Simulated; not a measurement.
System: SrFeSn$_{3}$, space group P1 (No. 1), 5 atoms in the cell, a cell with substituted atoms.

```yaml
crystal:
  lattice:
    - [-0.05017, 4.85216, 0.01784]
    - [4.90955, -0.05017, -0.03833]
    - [2.47369, 2.38053, -5.51292]
  atoms:
    - { symbol: Sn, position: [0.79068, 0.25478, 0.54456] }
    - { symbol: Sn, position: [0.23252, 0.65215, 0.55124] }
    - { symbol: Sn, position: [0.42595, 0.46019, 0.14122] }
    - { symbol: Fe, position: [0.67709, 0.65888, 0.70808] }
    - { symbol: Sr, position: [0.94203, 0.03917, 0.00562] }
```

DFT with r2SCAN, PAW plane waves, no spin polarisation, 4×4×3 k mesh, 500 eV cutoff, cold smearing of 0.11 eV.

What does the calculation give for the electronic structure?

It is a metal. The density of states at the Fermi level isn't well fixed here: it changes fast, and within 0.3 eV it runs from 2.8 to 7.3 per eV and cell. By projected weight, the states within 0.3 eV of the Fermi level are Fe 3d (65 %) and Sn 5p (30 %). Over the range shown, the centre of the Fe 3d weight lies 0.7 eV below the Fermi level, and about 70 % of the shell is filled.

The run has no spin polarisation, so a magnetic state may lie lower. The structure was built from a prototype or by substitution, so it need not be a known phase. The atoms aren't at rest in this cell (largest force 2.4 eV/Å), so the relaxed material can differ.

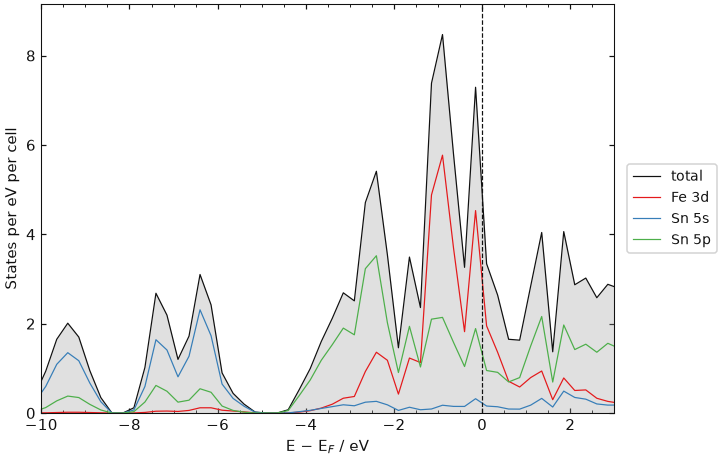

Density of states. Energies are counted from the Fermi level. The partial curves are projected on Löwdin-orthogonalised atomic shells.

Timing: the run behind this (5 atoms in its input) took 38 s on 2 threads (processor not recorded). The program was a development build.
